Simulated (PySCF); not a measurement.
Run report: C4H12OSi2, X-ray absorption calculation

- system: C4H12OSi2
- method: core-valence-separated TDA BHandHLYP/aug-pcX-1 H:pcseg-1 Si:def2-SVPD, K edges, non-relativistic, gas phase (PySCF 2.14.0)

The geometry comes from this level: PBE0-D3(BJ)/def2-SVP. It belongs to a series of runs on one base structure; here: H on Si replaced by C2H5.

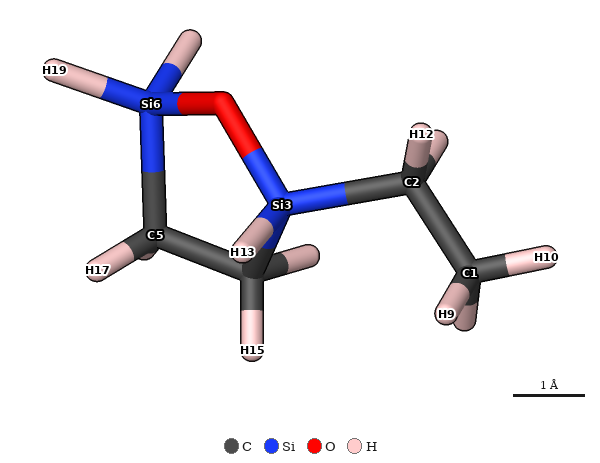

**Figure 1.** The structure (stick view, seen at a tilt; atoms are numbered from 1 in the order of the input).

### The input
```
{"job": {"kind": "xas", "xc": "BHandHLYP", "basis": {"default": "aug-pcX-1", "H": "pcseg-1", "Si": "def2-SVPD"}}, "charge": 0, "multiplicity": 1}
C      2.862810     0.045657    -0.431336
C      1.863662     0.068901     0.723650
Si     0.208788    -0.692213     0.287918
C     -0.743652     0.252736    -1.056534
C     -2.247087     0.132734    -0.723343
Si    -2.380742     0.099528     1.168517
O     -0.881860    -0.545387     1.564411
H      2.494120     0.613593    -1.300901
H      3.062177    -0.982223    -0.775904
H      3.830745     0.485451    -0.144606
H      1.673511     1.103134     1.059495
H      2.267695    -0.465765     1.600376
H      0.386570    -2.139677    -0.054728
H     -0.424139     1.308932    -0.992485
H     -0.515973    -0.078860    -2.082415
H     -2.849907     0.925870    -1.194609
H     -2.644644    -0.826715    -1.098361
H     -2.527871     1.460755     1.769998
H     -3.480462    -0.772924     1.674837
```

The first line tells a small driver script what to run in PySCF; the rest is the geometry in Å.

Hardware: 1 CPU thread, shared host.

Run as:
```bash
OMP_NUM_THREADS=1 python <driver script> task.json out
```

### Output
```
coarse grid: 16120 points
cycle   1  E = -813.4065113334  dE =  6.082e-01  |g| = 7.444e-01  |ddm| = 4.844e+00
cycle   2  E = -813.3579999982  dE =  4.851e-02  |g| = 9.363e-01  |ddm| = 1.544e+00
cycle   3  E = -813.5155162153  dE = -1.575e-01  |g| = 8.612e-02  |ddm| = 8.641e-01
cycle   4  E = -813.5166867024  dE = -1.170e-03  |g| = 4.362e-02  |ddm| = 1.400e-01
cycle   5  E = -813.5171549117  dE = -4.682e-04  |g| = 3.989e-03  |ddm| = 4.992e-02
cycle   6  E = -813.5171585129  dE = -3.601e-06  |g| = 1.233e-03  |ddm| = 8.945e-03
final grid: 144360 points
cycle   7  E = -813.6020690824  dE = -6.676e-05  |g| = 3.351e-03  |ddm| = 3.794e-02
cycle   8  E = -813.6020694776  dE = -3.952e-07  |g| = 2.823e-03  |ddm| = 7.838e-03
cycle   9  E = -813.6020714765  dE = -1.999e-06  |g| = 3.008e-04  |ddm| = 3.912e-03
cycle  10  E = -813.6020714932  dE = -1.674e-08  |g| = 1.749e-04  |ddm| = 4.991e-04
cycle  11  E = -813.6020714991  dE = -5.819e-09  |g| = 2.714e-05  |ddm| = 1.700e-04
cycle  12  E = -813.6020714992  dE = -1.453e-10  |g| = 8.978e-06  |ddm| = 4.343e-05
```

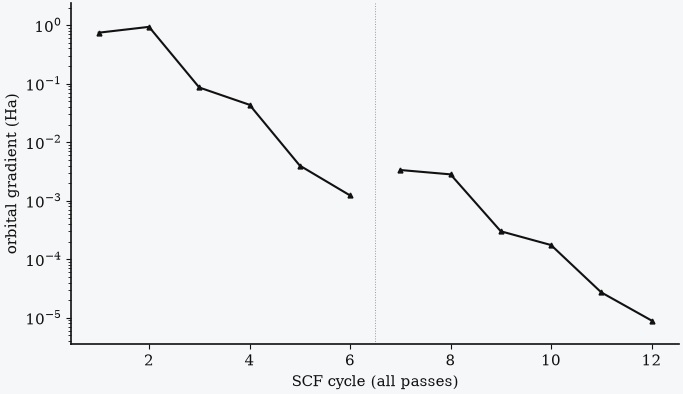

**Figure 2.** Convergence of the self-consistent field: orbital gradient against the SCF cycle. The dotted line marks the change from a coarse to the final integration grid. The first 6 cycles use a coarse grid, the final grid takes over at cycle 7, and the field converges after 12 cycles in all.

```
converged SCF energy = -813.6020714992

C K edge
   eV          f      from atoms
  285.253   0.01122   C1
  285.281   0.01080   C3
  285.307   0.00920   C4
  285.369   0.00468   C0
  285.695   0.00969   C4
  285.742   0.02773   C3
  285.802   0.02957   C1
  285.874   0.00262   C1
  285.895   0.02107   C4
  286.010   0.00364   C3
  286.205   0.03030   C0
  286.229   0.01180   C3
  286.254   0.02813   C0
  286.409   0.01428   C4
  286.581   0.00480   C1
  286.696   0.00744   C0
  286.700   0.01772   C4
  286.719   0.01641   C1
  286.778   0.01564   C3
  286.951   0.00203   C3

O K edge
   eV          f      from atoms
  532.322   0.00368   O6
  533.229   0.02064   O6
  533.563   0.00786   O6
  533.596   0.01948   O6
  534.073   0.00813   O6
  534.366   0.00319   O6
  534.522   0.00198   O6
  534.609   0.00157   O6
```

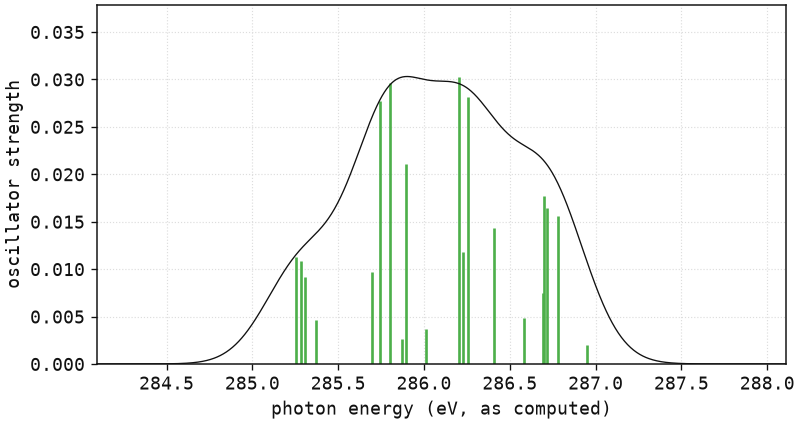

**Figure 3.** Core excitations at the C K edge, with a Gaussian envelope of 0.5 eV full width. The first lies at 285.25 eV, the strongest at 286.20 eV (f = 0.030).

### Summary

- outcome: converged
- total energy: −813.602071 hartree
- HOMO: −9.21 eV
- LUMO: 0.57 eV
- dipole moment: 1.65 D
- wall time: 26 s
- peak memory: 1.1 GiB

Hardware used: one thread of Arm Neoverse V2. The machine was shared with other jobs.
